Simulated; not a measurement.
# Cu/BN/Ni: predicting the conductance of a thicker barrier

Set-up. Plane waves with PAW datasets, PBE. Interfaces are relaxed in a short slab (with D3(BJ) where the barrier is layered), set between ideal electrode layers that go on as semi-infinite leads, and the zero-bias conductance G at 300 K comes from T(E) on a typed mesh. The error is the largest of the program's estimates from energy step, mesh, the leads' potential steps and neutrality; its separate bound for narrow resonances between the energies solved isn't counted and can be far larger. The lower electrode is Cu (fcc 111), the upper Ni (fcc 111) and the barrier BN (zinc blende 111), on a net of side 2.567 Å; d is the distance between the electrodes' last planes. The runs are spin-polarised, with magnetic electrodes parallel.

The runs shown:

```tsv
planes in the barrier	d (Å)	G (S/m²)	error (%)	lead step (meV)
4	6.48	2.20e14	7	24
6	8.58	8.16e13	9	25
8	10.69	3.02e13	9	25
10	12.80	1.14e13	11	26
12	14.91	4.31e12	14	26
14	17.01	1.64e12	17	26
18	21.23	2.37e11	22	26
```

Task: A further run has 20 planes, d = 23.34 Å. Fit G ∝ exp(−βd) to the rows shown and predict its conductance.

A: Take y = ln G: 33.03, 32.03, 31.04, 30.06, 29.09, 28.13 and 26.19. The means are d = 13.10 Å and y = 29.94; Σ(Δd Δy) = −71.68 and Σ(Δd)² = 154.81, so the slope is −0.463 Å⁻¹ (β = 0.463 Å⁻¹). At d = 23.34 Å, y = 29.94 − 0.463 × 10.24 = 25.20, or G = 8.77e10 S/m².

**The withheld run.** The run gave 8.97e10 S/m², with an error estimate of 25 % and a lead step of 26 meV. The prediction is 0.978 times that, a miss under 10 %.

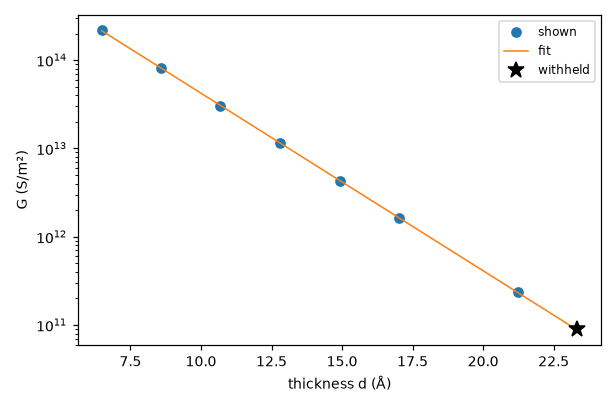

Fit and withheld run.

Caveats: The interfaces are ideal, one cell wide, strained to a common net and relaxed from one registry with their symmetry kept. PBE's gaps are too small, so true decay constants are likely larger where the Fermi level lies deep in a gap. No spin-orbit coupling, phonons, disorder or image charges enter. The rows shown are chosen by tests on error estimates (under 100 to 120 %), lead steps (under 150 meV, though the program warns over 25), intact interfaces and, for fits, a steady trend in the rows shown; the data set holds 414 series of this kind, and not all pass.

Measured cost of this study's runs, whether or not they are used above (cutoff 420 eV), all on 4 threads of Arm Neoverse V1, shared host:

| run | level | formula | atoms | k-mesh | wall time |
| --- | --- | --- | --- | --- | --- |
| cell relaxation | PBE | Cu | 3 | 18×18×5 | 10 s |
| cell relaxation | PBE, spin-polarised | Ni | 3 | 18×18×5 | 25 s |
| relaxation of atoms | PBE, spin-polarised | CuNiBN | 16 | 12×12×1 | 3.2 min |
| SCF and transmission | PBE, spin-polarised | Cu4Ni5BN | 22 | 12×12×1 | 7.2 min |
| SCF and transmission | PBE, spin-polarised | Cu8Ni10B3N3 | 24 | 12×12×1 | 7.8 min |
| SCF and transmission | PBE, spin-polarised | Cu4Ni5B2N2 | 26 | 12×12×1 | 8.9 min |
| SCF and transmission | PBE, spin-polarised | Cu8Ni10B5N5 | 28 | 12×12×1 | 9.5 min |
| SCF and transmission | PBE, spin-polarised | Cu4Ni5B3N3 | 30 | 12×12×1 | 9.4 min |
| SCF and transmission | PBE, spin-polarised | Cu8Ni10B7N7 | 32 | 12×12×1 | 9.8 min |
| SCF and transmission | PBE, spin-polarised | Cu8Ni10B9N9 | 36 | 12×12×1 | 11 min |
| SCF and transmission | PBE, spin-polarised | Cu4Ni5B5N5 | 38 | 12×12×1 | 12 min |

[Logs are printed without paths, hosts, clocks, repeated set-up lines and the standing remarks that a program may print on its own settings, such as how far it seeks lower states.]
